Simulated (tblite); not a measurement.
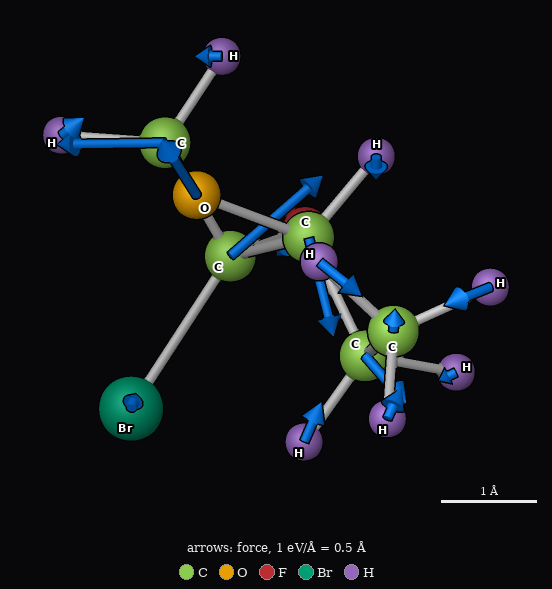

Starting geometry of C5H8BrFO with the computed forces as blue arrows. The picture is a ball-and-stick view, seen from a free direction.

The calculation used GFN2-xTB geometry optimisation, gas phase (tblite). 

Is this structure relaxed? If not, where do the atoms go?

Answer. It isn't relaxed: the largest force vector, on a C atom, is 2.74 eV/Å. The final displacements have little in common with the starting forces (cosine between the two patterns 0.21). An H atom moves most after the best rigid fit: 0.86 Å. By element the largest moves are H 0.86 Å, Br 0.84 Å, O 0.52 Å, F 0.47 Å, C 0.32 Å. Some distances before and after: C–O 1.394 → 1.438 Å, Br–C 1.917 → 1.947 Å, C–C 1.488 → 1.518 Å, C–H 1.119 → 1.092 Å. Bond angles that change, for instance: F–C–Br 116.8° → 106.5°, C–C–C 78.1° → 85.8°, C–O–C 87.1° → 93.4°. Among other motions, torsion angles change about C–O by about 35°, C–C by about 35°, C–C by about 30°. Over 83 geometry steps the energy falls by 1.088 eV.

The GFN2-xTB geometry optimisation behind this (16 atoms in its input) needed 0.6 s of wall time on one thread of Arm Neoverse V1, with a peak memory of 0.18 GiB. The host was shared, so the time is rough.
